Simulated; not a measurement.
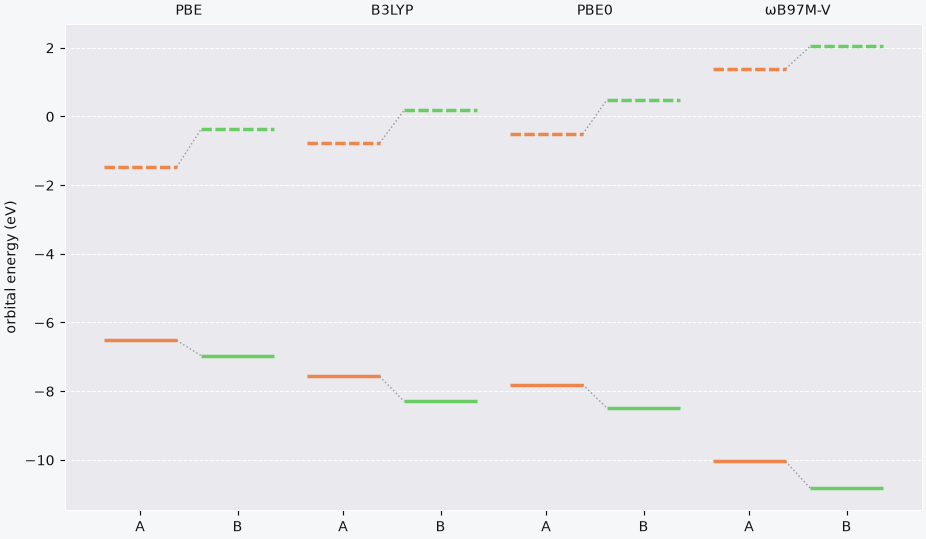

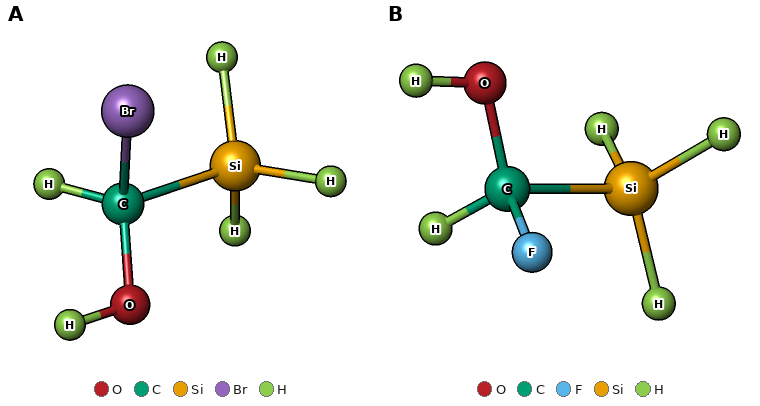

One change: A, CH₅BrOSi (SMILES O[C@H]([SiH3])Br), becomes B, CH₅FOSi (SMILES O[C@H](F)[SiH3]). Br on C is replaced by F. HOMO (solid) and LUMO (dashed) computed in def2-TZVPP at PBE0-D4/def2-TZVP geometries, both minima by their frequencies, gas phase. Empty levels above zero depend strongly on the basis.

What does the change do to HOMO and LUMO?

PBE: the HOMO falls by 0.44 eV, the LUMO rises by 1.10 eV, and the separation goes from 5.05 to 6.59 eV. B3LYP: the HOMO falls by 0.72 eV, the LUMO rises by 0.95 eV, and the separation goes from 6.80 to 8.47 eV. PBE0: the HOMO falls by 0.68 eV, the LUMO rises by 1.00 eV, and the separation goes from 7.29 to 8.98 eV. ωB97M-V: the HOMO falls by 0.77 eV, the LUMO rises by 0.65 eV, and the separation goes from 11.43 to 12.86 eV.

Do the functionals agree on the effect?

They agree on the direction for both levels; the HOMO shift lies between −0.77 and −0.44 eV and the LUMO shift between 0.65 and 1.10 eV, while the separations themselves differ by up to 6.4 eV between functionals.
